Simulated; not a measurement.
# Amorphous Al₂O₃: distribution of bond angles

Amorphous Al₂O₃ at 2.99 g/cm³. The cell comes from a melt at 5000 K, run with the pair potential of Pedone and co-workers (2006) and cooled to 300 K at 20 K/ps. After that cell and atoms were relaxed with r²SCAN, which took the density from 2.85 to 2.99 g/cm³.

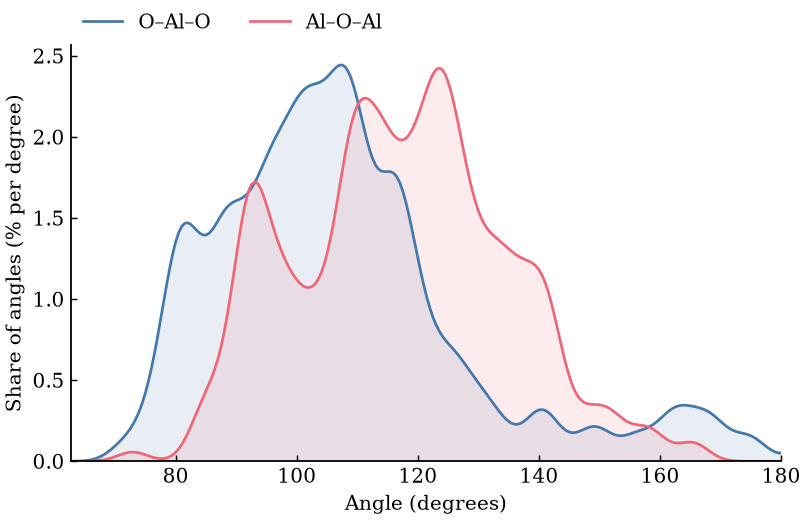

The O–Al–O angles average 107.5° with a standard deviation of 21.3°; 56 % of the Al atoms have four neighbours, 40 % five and 3 % six, counted to 2.4 Å. The Al–O–Al angles average 117.2° with a standard deviation of 17.5°. The curves are smoothed by 2.5°.

Values given without a source come from calculations.

Run time: 23 min on 4 threads of Arm Neoverse V2, shared host (cell relaxation, r2SCAN, Al2O3, 155 atoms, k-mesh 1×1×1, cutoff 500 eV).
